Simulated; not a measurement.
## Geometry relaxation of Zr₂N (part 1 of 2)

The run: geometry relaxation of Zr₂N (slab, 6 atoms in the cell). Method and program: DFT PBE+D3(BJ), scalar-relativistic, plane waves, PAW, PAW set soft_1, no spin polarisation.

The input holds or restrains some coordinates. Forces given for the steps count only the free coordinates.

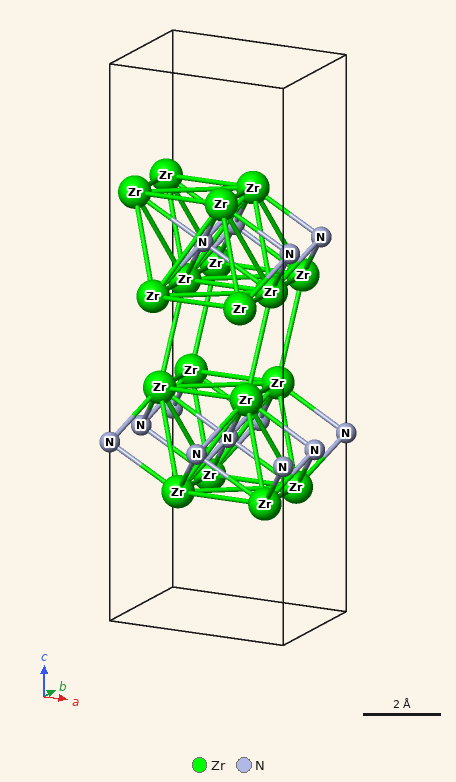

*The starting structure (ball-and-stick view of the 2 × 2 repeat of the cell, with the vacuum cut short, seen slightly off an axis). An atom can appear more than once, as a periodic image.*

The input
```yaml
crystal:
  lattice:
    - [3.2174032579, 0.0, 0.0]
    - [-1.6087016289, 2.7863529556, 0.0]
    - [0.0, 0.0, 22.4910057656]
  atoms:
    - { symbol: Zr, position: [0.3333333333, 0.6666666667, 0.3117167383] }
    - { symbol: Zr, position: [0.6666666667, 0.3333333333, 0.2000799807] }
    - { symbol: "N", position: [0.0, 0.0, 0.2554928489] }
    - { symbol: Zr, position: [0.1666666667, 1.3333333333, 0.5465120764] }
    - { symbol: Zr, position: [0.5, 1.0, 0.4348745105] }
    - { symbol: "N", position: [-0.1666666667, 0.6666666667, 0.4911019027] }
basis:
  ecutwfc: 420
kpoints:
  mp_grid: { grid: [12, 12, 1] }
hamiltonian:
  xc: pbe
  pseudopotentials: { kind: paw, paw: { folder: soft_1 } }
  dispersion: d3bj
scf:
  occupations: { method: gaussian, width: 0.1 }
output:
  forces: true
  eigenvalues: true
  write_density: true
  write_potential: true
  elf: true
  volumetric_format: npy
relax:
  adjacent_minimum: "off"
  f_tol: 0.003
  max_steps: 20
  constraints: [{ site: 1 }, { sites: [0, 2, 3, 4, 5], fix: xy }]
efield:
  axis: 3
  dipole_correction: true
  ramp_width: 0.04
```

Hardware: 1 thread of Arm Neoverse V2, 24 GiB of memory available, shared host.

Launch command:
```bash
dft run input.yaml --threads 1 --pin off --max-ram 3072MiB --backend cpu --events-out ev --progress --plain --runs-dir out
```

Output
```
Engine: dft, aarch64-unknown-linux-gnu
Pseudopotentials: kind: paw
Pseudopotential: Zr, paw, valence charge 12, recommended cutoff 420 eV (normal), [file]
Pseudopotential: N, paw, valence charge 5, recommended cutoff 420 eV (normal), [file]
Functional definition: PBE
  parameter kappa = 0.804
  parameter beta = 0.06672455060314922
  exchange = pbe_x(kappa = kappa, mu = beta*pi^2/3)
  correlation = pbe_c(beta = beta)
Crystal: 6 atoms, lattice volume = 201.628 Å³
Basis set: ecut = 420 eV, 3987 PW (Γ), exchange–correlation on 48×48×320 points (8 copies of the dense FFT grid, shifted against one another)
Bands: 35, of which v1, the nominal top of the filled ones, is band 29 counted from 1 (28 counted from 0)
Symmetry: 2 space group operations
k-points: 43 of 144 (time reversal used)
Non-local potential: Zr, projectors of the file, l = 0: 3, l = 1: 2, l = 2: 2, l = 3: 1
Non-local potential: N, projectors of the file, l = 0: 2, l = 1: 2, l = 2: 1
PAW form: soft (Blöchl's): semilocal exchange-correlation on the pseudo side does not see the compensation charge
PAW one-centre angular grid: Zr, 590 points (default); XC on 64 Gauss nodes
PAW one-centre angular grid: N, 110 points (default); XC on 64 Gauss nodes
Initial density: superposition of atomic densities (neutral atoms: chi_scale 0, normalization atom)
Initial wavefunctions: pseudopotential atomic-orbital guess
Functional: x = pbe(κ = 0.804, μ = 0.2195149727645171), c = pbe(β = 0.06672455060314922)
SCF iter   1: F=—  HF=-17517.532104 eV  |F-HF|=—  |Δ(HF+E_count)|=         —  Δρ=8.44e-2  dr2=6.26e1  ethr=3.10e-3  p=-0.000 e·Å  D=-1.62e-6 V/Å  ΔV_dip=0.00 eV  dr2_dipole=1.13e-5  V_vac-E_F(+/−)=7.36/7.36 eV  ⟨swp⟩=7.4  Hψ=7327  notcnv=0
efield: sawtooth ramp at fractional position 0.8533 (placed from the atoms, in the widest stretch of the axis that holds none; the zero of the levels goes with the place), width 0.0400; the density the first Hamiltonian is built on has a dipole p = -0.000 e·Å; the dipole correction subtracts the counter field D = -1.62e-6 V/Å, which shifts the + side's vacuum level by +0.00 eV against the − side's; the planar-averaged density in the ramp window peaks in size at 2.2e-6 e/Å³
preconditioner: auto → LDOS  [metal: Δε(μ)=0.006 eV  Ē_g=6.271 eV  σ=0.100 eV  W_gap=0.04  n_scr=14 (ndim 8)  ℏωp=12.3 eV  f_vac=0.452  D(μ)=5.22/eV (n_scr^D=14)  β→1.0]
SCF iter   2: F=—  HF=-17511.677123 eV  |F-HF|=—  |Δ(HF+E_count)|=    5.85e0  Δρ=5.94e-2  dr2=1.48e1  ethr=3.10e-3  p=0.001 e·Å  D=1.04e-3 V/Å  ΔV_dip=-0.02 eV  dr2_dipole=2.05e-5  V_vac-E_F(+/−)=4.04/4.06 eV  ⟨swp⟩=6.0  Hψ=4737  notcnv=0  defer=25
SCF iter   3: F=—  HF=-17510.376066 eV  |F-HF|=—  |Δ(HF+E_count)|=    1.30e0  Δρ=8.87e-3  dr2=1.32e0  ethr=3.10e-3  p=0.000 e·Å  D=1.85e-4 V/Å  ΔV_dip=-0.00 eV  dr2_dipole=9.41e-5  V_vac-E_F(+/−)=4.95/4.95 eV  ⟨swp⟩=5.3  Hψ=3933  notcnv=0  defer=25
SCF iter   4: F=—  HF=-17510.315048 eV  |F-HF|=—  |Δ(HF+E_count)|=   6.10e-2  Δρ=3.45e-3  dr2=8.24e-2  ethr=2.28e-3  p=0.000 e·Å  D=8.27e-5 V/Å  ΔV_dip=-0.00 eV  dr2_dipole=4.84e-5  V_vac-E_F(+/−)=4.52/4.52 eV  ⟨swp⟩=2.4  Hψ=2004  notcnv=0  defer=21
SCF iter   5: F=—  HF=-17510.312950 eV  |F-HF|=—  |Δ(HF+E_count)|=   2.10e-3  Δρ=1.35e-3  dr2=4.22e-2  ethr=1.42e-4  p=0.000 e·Å  D=5.64e-5 V/Å  ΔV_dip=-0.00 eV  dr2_dipole=7.45e-6  V_vac-E_F(+/−)=4.48/4.48 eV  ⟨swp⟩=2.0  Hψ=1897  notcnv=0  defer=21
SCF iter   6: F=—  HF=-17510.312595 eV  |F-HF|=—  |Δ(HF+E_count)|=   3.54e-4  Δρ=4.38e-4  dr2=9.57e-4  ethr=7.27e-5  p=0.000 e·Å  D=4.52e-5 V/Å  ΔV_dip=-0.00 eV  dr2_dipole=1.28e-6  V_vac-E_F(+/−)=4.49/4.49 eV  ⟨swp⟩=1.1  Hψ=1490  notcnv=0  defer=21
SCF iter   7: F=—  HF=-17510.312438 eV  |F-HF|=—  |Δ(HF+E_count)|=   1.57e-4  Δρ=1.28e-4  dr2=3.18e-4  ethr=1.65e-6  p=0.000 e·Å  D=2.21e-5 V/Å  ΔV_dip=-0.00 eV  dr2_dipole=4.53e-8  V_vac-E_F(+/−)=4.47/4.47 eV  ⟨swp⟩=2.2  Hψ=2249  notcnv=0  defer=21
SCF iter   8: F=—  HF=-17510.312432 eV  |F-HF|=—  |Δ(HF+E_count)|=   5.71e-6  Δρ=4.88e-5  dr2=2.50e-5  ethr=5.48e-7  p=0.000 e·Å  D=9.29e-6 V/Å  ΔV_dip=-0.00 eV  dr2_dipole=8.64e-8  V_vac-E_F(+/−)=4.45/4.45 eV  ⟨swp⟩=1.9  Hψ=1673  notcnv=0  defer=21
SCF iter   9: F=—  HF=-17510.312304 eV  |F-HF|=—  |Δ(HF+E_count)|=   1.28e-4  Δρ=1.75e-5  dr2=3.38e-6  ethr=4.30e-8  p=0.000 e·Å  D=1.54e-7 V/Å  ΔV_dip=-0.00 eV  dr2_dipole=1.29e-9  V_vac-E_F(+/−)=4.45/4.45 eV  ⟨swp⟩=2.2  Hψ=2129  notcnv=0  defer=21
SCF iter  10: F=—  HF=-17510.312304 eV  |F-HF|=—  |Δ(HF+E_count)|=   2.85e-7  Δρ=8.77e-6  dr2=2.63e-7  ethr=5.84e-9  p=-0.000 e·Å  D=-1.43e-6 V/Å  ΔV_dip=0.00 eV  dr2_dipole=1.51e-9  V_vac-E_F(+/−)=4.45/4.45 eV  ⟨swp⟩=2.1  Hψ=2056  notcnv=0  defer=21
iter 11 did not close the SCF: its close was put off until two iterations running show no level that it waits for move by more than its bar (scf_convergence_deferred on its scf_iter line)
SCF iter  11: F=-17510.312304 eV  HF=-17510.312304 eV  |F-HF|=5.80e-9  |Δ(HF+E_count)|=   1.03e-8  Δρ=2.36e-6  dr2=1.12e-8  ethr=3.88e-10  p=-0.000 e·Å  D=-2.89e-6 V/Å  ΔV_dip=0.00 eV  dr2_dipole=3.02e-10  V_vac-E_F(+/−)=4.45/4.45 eV  ⟨swp⟩=20.0  Hψ=14180  notcnv=0
iter 12 did not close the SCF: its close was put off until two iterations running show no level that it waits for move by more than its bar (scf_convergence_deferred on its scf_iter line)
SCF iter  12: F=-17510.312304 eV  HF=-17510.312304 eV  |F-HF|=4.80e-10  |Δ(HF+E_count)|=   9.97e-9  Δρ=6.59e-7  dr2=9.20e-10  ethr=1.93e-11  p=-0.000 e·Å  D=-3.20e-6 V/Å  ΔV_dip=0.00 eV  dr2_dipole=2.49e-14  V_vac-E_F(+/−)=4.45/4.45 eV  ⟨swp⟩=7.8  Hψ=10169  notcnv=0
SCF iter  13: F=-17510.312304 eV  HF=-17510.312304 eV  |F-HF|=1.82e-10  |Δ(HF+E_count)|=  8.99e-10  Δρ=2.73e-7  dr2=1.38e-10  ethr=1.59e-12  p=-0.000 e·Å  D=-3.33e-6 V/Å  ΔV_dip=0.00 eV  dr2_dipole=1.87e-13  V_vac-E_F(+/−)=4.45/4.45 eV  ⟨swp⟩=6.9  Hψ=9421  notcnv=0
SCF 1 converged in 13 iterations: F = -17510.312304 eV  dr2 = 1.38e-10
  greatest PAW one-centre occupation: 0.997 electrons in one spin orbital (limit 2), on the Zr atom at site 0 (counted from 0), in its partial waves of l = 0
relax step   1: F+E_penalty+E_count = -17510.31230435 eV  Δ(F+E_penalty+E_count) = +0.000e0 eV  max|allowed force component| = 1.991e-1 eV/Å  Δτ_max = 0.0000 Å  (13 SCF iters, dr2 threshold 2.25e-7 eV, accepted)
Initial density: handed on by an earlier stage of this run
Initial wavefunctions: those handed on with the density
SCF iter   1: F=—  HF=-17510.556020 eV  |F-HF|=—  |Δ(HF+E_count)|=         —  Δρ=1.70e-2  dr2=1.17e1  ethr=3.10e-3  p=-0.000 e·Å  D=-1.68e-6 V/Å  ΔV_dip=0.00 eV  dr2_dipole=2.79e0  V_vac-E_F(+/−)=4.42/4.42 eV  ⟨swp⟩=6.0  Hψ=4849  notcnv=0  defer=6
efield: sawtooth ramp at fractional position 0.8533 (handed on by an earlier solve), width 0.0400; the density the first Hamiltonian is built on has a dipole p = -0.000 e·Å; the dipole correction subtracts the counter field D = -1.68e-6 V/Å, which shifts the + side's vacuum level by +0.00 eV against the − side's; the planar-averaged density in the ramp window peaks in size at 3.3e-6 e/Å³
preconditioner: auto → LDOS  [metal: Δε(μ)=0.026 eV  Ē_g=6.523 eV  σ=0.100 eV  W_gap=0.15  n_scr=14 (ndim 8)  ℏωp=13.3 eV  f_vac=0.451  D(μ)=6.10/eV (n_scr^D=46)  β→1.0]
SCF iter   2: F=—  HF=-17510.295793 eV  |F-HF|=—  |Δ(HF+E_count)|=   2.60e-1  Δρ=6.02e-3  dr2=1.08e0  ethr=3.10e-3  p=-0.006 e·Å  D=-5.56e-3 V/Å  ΔV_dip=0.13 eV  dr2_dipole=3.46e-1  V_vac-E_F(+/−)=4.53/4.41 eV  ⟨swp⟩=2.1  Hψ=2174  notcnv=0  defer=18
SCF iter   3: F=—  HF=-17510.274678 eV  |F-HF|=—  |Δ(HF+E_count)|=   2.11e-2  Δρ=1.27e-3  dr2=1.81e-2  ethr=1.86e-3  p=-0.003 e·Å  D=-2.24e-3 V/Å  ΔV_dip=0.05 eV  dr2_dipole=1.70e-3  V_vac-E_F(+/−)=4.48/4.43 eV  ⟨swp⟩=1.6  Hψ=1564  notcnv=0  defer=23
SCF iter   4: F=—  HF=-17510.271899 eV  |F-HF|=—  |Δ(HF+E_count)|=   2.78e-3  Δρ=4.09e-4  dr2=4.20e-4  ethr=3.12e-5  p=-0.002 e·Å  D=-1.58e-3 V/Å  ΔV_dip=0.04 eV  dr2_dipole=3.55e-6  V_vac-E_F(+/−)=4.47/4.43 eV  ⟨swp⟩=2.0  Hψ=1984  notcnv=0  defer=23
SCF iter   5: F=—  HF=-17510.271746 eV  |F-HF|=—  |Δ(HF+E_count)|=   1.53e-4  Δρ=1.87e-4  dr2=9.08e-5  ethr=7.24e-7  p=-0.001 e·Å  D=-9.39e-4 V/Å  ΔV_dip=0.02 eV  dr2_dipole=6.02e-7  V_vac-E_F(+/−)=4.46/4.44 eV  ⟨swp⟩=3.2  Hψ=3115  notcnv=0  defer=23
SCF iter   6: F=—  HF=-17510.271746 eV  |F-HF|=—  |Δ(HF+E_count)|=   3.14e-7  Δρ=4.94e-5  dr2=1.13e-5  ethr=1.56e-7  p=-0.001 e·Å  D=-6.27e-4 V/Å  ΔV_dip=0.01 eV  dr2_dipole=4.35e-7  V_vac-E_F(+/−)=4.45/4.44 eV  ⟨swp⟩=2.0  Hψ=1933  notcnv=0  defer=23
SCF iter   7: F=—  HF=-17510.271750 eV  |F-HF|=—  |Δ(HF+E_count)|=   4.08e-6  Δρ=3.06e-5  dr2=4.72e-6  ethr=4.27e-9  p=-0.000 e·Å  D=-4.00e-4 V/Å  ΔV_dip=0.01 eV  dr2_dipole=6.14e-7  V_vac-E_F(+/−)=4.45/4.44 eV  ⟨swp⟩=20.5  Hψ=15118  notcnv=0
SCF iter   8: F=-17510.271750 eV  HF=-17510.271751 eV  |F-HF|=8.13e-7  |Δ(HF+E_count)|=   5.80e-7  Δρ=7.12e-6  dr2=8.47e-7  ethr=4.27e-9  p=-0.000 e·Å  D=-2.69e-4 V/Å  ΔV_dip=0.01 eV  dr2_dipole=2.62e-7  V_vac-E_F(+/−)=4.44/4.44 eV  ⟨swp⟩=13.3  Hψ=13419  notcnv=0
SCF 2 converged in 8 iterations: F = -17510.271750 eV  dr2 = 8.47e-7
relax step   2: F+E_penalty+E_count = -17510.27174995 eV  Δ(F+E_penalty+E_count) = +4.055e-2 eV  max|allowed force component| = 5.586e-1 eV/Å  Δτ_max = 0.1902 Å  (8 SCF iters, dr2 threshold 2.48e-6 eV, rejected (line search))
SCF iter   1: F=—  HF=-17510.506097 eV  |F-HF|=—  |Δ(HF+E_count)|=         —  Δρ=1.45e-2  dr2=8.38e0  ethr=3.10e-3  p=-0.000 e·Å  D=-2.71e-4 V/Å  ΔV_dip=0.01 eV  dr2_dipole=1.63e0  V_vac-E_F(+/−)=4.47/4.47 eV  ⟨swp⟩=5.6  Hψ=4396  notcnv=0  defer=14
efield: sawtooth ramp at fractional position 0.8533 (handed on by an earlier solve), width 0.0400; the density the first Hamiltonian is built on has a dipole p = -0.000 e·Å; the dipole correction subtracts the counter field D = -2.71e-4 V/Å, which shifts the + side's vacuum level by +0.01 eV against the − side's; the planar-averaged density in the ramp window peaks in size at 4.2e-6 e/Å³
preconditioner: auto → LDOS  [metal: Δε(μ)=0.013 eV  Ē_g=6.541 eV  σ=0.100 eV  W_gap=0.08  n_scr=14 (ndim 8)  ℏωp=13.3 eV  f_vac=0.461  D(μ)=7.06/eV (n_scr^D=72)  β→1.0]
SCF iter   2: F=—  HF=-17510.324069 eV  |F-HF|=—  |Δ(HF+E_count)|=   1.82e-1  Δρ=3.82e-3  dr2=2.19e-1  ethr=3.10e-3  p=0.004 e·Å  D=3.67e-3 V/Å  ΔV_dip=-0.08 eV  dr2_dipole=5.58e-2  V_vac-E_F(+/−)=4.38/4.47 eV  ⟨swp⟩=1.8  Hψ=1913  notcnv=0  defer=19
SCF iter   3: F=—  HF=-17510.318064 eV  |F-HF|=—  |Δ(HF+E_count)|=   6.01e-3  Δρ=1.37e-3  dr2=9.97e-3  ethr=3.78e-4  p=0.002 e·Å  D=2.01e-3 V/Å  ΔV_dip=-0.05 eV  dr2_dipole=1.68e-3  V_vac-E_F(+/−)=4.40/4.45 eV  ⟨swp⟩=2.0  Hψ=2132  notcnv=0  defer=23
SCF iter   4: F=—  HF=-17510.316914 eV  |F-HF|=—  |Δ(HF+E_count)|=   1.15e-3  Δρ=4.63e-4  dr2=4.26e-4  ethr=1.72e-5  p=0.002 e·Å  D=1.36e-3 V/Å  ΔV_dip=-0.03 eV  dr2_dipole=8.79e-8  V_vac-E_F(+/−)=4.42/4.45 eV  ⟨swp⟩=2.3  Hψ=2257  notcnv=0  defer=23
SCF iter   5: F=—  HF=-17510.316879 eV  |F-HF|=—  |Δ(HF+E_count)|=   3.53e-5  Δρ=1.55e-4  dr2=6.89e-5  ethr=7.34e-7  p=0.001 e·Å  D=8.98e-4 V/Å  ΔV_dip=-0.02 eV  dr2_dipole=2.10e-6  V_vac-E_F(+/−)=4.43/4.45 eV  ⟨swp⟩=2.7  Hψ=2278  notcnv=0  defer=23
SCF iter   6: F=—  HF=-17510.316760 eV  |F-HF|=—  |Δ(HF+E_count)|=   1.19e-4  Δρ=4.95e-5  dr2=1.97e-5  ethr=1.19e-7  p=0.001 e·Å  D=5.00e-4 V/Å  ΔV_dip=-0.01 eV  dr2_dipole=2.80e-6  V_vac-E_F(+/−)=4.44/4.45 eV  ⟨swp⟩=2.0  Hψ=2061  notcnv=0  defer=23
SCF iter   7: F=—  HF=-17510.316763 eV  |F-HF|=—  |Δ(HF+E_count)|=   2.45e-6  Δρ=1.71e-5  dr2=2.05e-6  ethr=3.39e-8  p=0.000 e·Å  D=1.72e-4 V/Å  ΔV_dip=-0.00 eV  dr2_dipole=1.48e-7  V_vac-E_F(+/−)=4.44/4.45 eV  ⟨swp⟩=2.4  Hψ=1976  notcnv=0  defer=23
SCF iter   8: F=—  HF=-17510.316763 eV  |F-HF|=—  |Δ(HF+E_count)|=   4.08e-7  Δρ=5.02e-6  dr2=1.22e-7  ethr=3.54e-9  p=0.000 e·Å  D=4.25e-5 V/Å  ΔV_dip=-0.00 eV  dr2_dipole=4.67e-9  V_vac-E_F(+/−)=4.45/4.45 eV  ⟨swp⟩=2.1  Hψ=1991  notcnv=0  defer=23
SCF iter   9: F=-17510.316763 eV  HF=-17510.316763 eV  |F-HF|=3.02e-8  |Δ(HF+E_count)|=   6.58e-8  Δρ=1.82e-6  dr2=2.81e-8  ethr=1.72e-10  p=0.000 e·Å  D=8.17e-6 V/Å  ΔV_dip=-0.00 eV  dr2_dipole=7.69e-9  V_vac-E_F(+/−)=4.45/4.45 eV  ⟨swp⟩=17.8  Hψ=12958  notcnv=0
SCF 3 converged in 9 iterations: F = -17510.316763 eV  dr2 = 2.81e-8
  greatest PAW one-centre occupation: 0.997 electrons in one spin orbital (limit 2), on the Zr atom at site 4 (counted from 0), in its partial waves of l = 0
relax step   3: F+E_penalty+E_count = -17510.31676309 eV  Δ(F+E_penalty+E_count) = -4.459e-3 eV  max|allowed force component| = 4.983e-2 eV/Å  Δτ_max = 0.0405 Å  (9 SCF iters, dr2 threshold 1.00e-7 eV, accepted)
SCF iter   1: F=—  HF=-17510.317535 eV  |F-HF|=—  |Δ(HF+E_count)|=         —  Δρ=7.22e-4  dr2=1.94e-2  ethr=3.02e-4  p=0.000 e·Å  D=8.22e-6 V/Å  ΔV_dip=-0.00 eV  dr2_dipole=3.89e-3  V_vac-E_F(+/−)=4.45/4.45 eV  ⟨swp⟩=1.2  Hψ=2205  notcnv=0  defer=1
efield: sawtooth ramp at fractional position 0.8533 (handed on by an earlier solve), width 0.0400; the density the first Hamiltonian is built on has a dipole p = 0.000 e·Å; the dipole correction subtracts the counter field D = 8.22e-6 V/Å, which shifts the + side's vacuum level by -0.00 eV against the − side's; the planar-averaged density in the ramp window peaks in size at 3.5e-6 e/Å³
preconditioner: auto → LDOS  [metal: Δε(μ)=0.004 eV  Ē_g=6.501 eV  σ=0.100 eV  W_gap=0.02  n_scr=14 (ndim 8)  ℏωp=13.3 eV  f_vac=0.458  D(μ)=6.63/eV (n_scr^D=58)  β→1.0]
SCF iter   2: F=—  HF=-17510.317168 eV  |F-HF|=—  |Δ(HF+E_count)|=   3.68e-4  Δρ=1.92e-4  dr2=3.33e-4  ethr=3.35e-5  p=-0.000 e·Å  D=-1.37e-4 V/Å  ΔV_dip=0.00 eV  dr2_dipole=5.58e-5  V_vac-E_F(+/−)=4.45/4.44 eV  ⟨swp⟩=1.0  Hψ=1849  notcnv=0
SCF iter   3: F=—  HF=-17510.317156 eV  |F-HF|=—  |Δ(HF+E_count)|=   1.20e-5  Δρ=7.46e-5  dr2=4.28e-5  ethr=5.75e-7  p=-0.000 e·Å  D=-8.63e-5 V/Å  ΔV_dip=0.00 eV  dr2_dipole=8.78e-6  V_vac-E_F(+/−)=4.45/4.44 eV  ⟨swp⟩=2.5  Hψ=2614  notcnv=0
SCF iter   4: F=—  HF=-17510.317028 eV  |F-HF|=—  |Δ(HF+E_count)|=   1.27e-4  Δρ=1.31e-5  dr2=1.60e-6  ethr=7.38e-8  p=-0.000 e·Å  D=-6.58e-5 V/Å  ΔV_dip=0.00 eV  dr2_dipole=2.30e-7  V_vac-E_F(+/−)=4.45/4.44 eV  ⟨swp⟩=2.6  Hψ=2383  notcnv=0
SCF iter   5: F=—  HF=-17510.317029 eV  |F-HF|=—  |Δ(HF+E_count)|=   1.14e-7  Δρ=6.03e-6  dr2=1.91e-7  ethr=2.68e-10  p=-0.000 e·Å  D=-4.03e-5 V/Å  ΔV_dip=0.00 eV  dr2_dipole=1.76e-8  V_vac-E_F(+/−)=4.45/4.44 eV  ⟨swp⟩=16.8  Hψ=13809  notcnv=0
SCF iter   6: F=-17510.317029 eV  HF=-17510.317029 eV  |F-HF|=1.93e-8  |Δ(HF+E_count)|=   1.24e-8  Δρ=2.23e-6  dr2=3.02e-8  ethr=2.68e-10  p=-0.000 e·Å  D=-2.26e-5 V/Å  ΔV_dip=0.00 eV  dr2_dipole=3.23e-9  V_vac-E_F(+/−)=4.45/4.44 eV  ⟨swp⟩=10.7  Hψ=10925  notcnv=0
SCF 4 converged in 6 iterations: F = -17510.317029 eV  dr2 = 3.02e-8
relax step   4: F+E_penalty+E_count = -17510.31702856 eV  Δ(F+E_penalty+E_count) = -2.655e-4 eV  max|allowed force component| = 1.709e-2 eV/Å  Δτ_max = 0.0082 Å  (6 SCF iters, dr2 threshold 1.55e-7 eV, accepted)
```
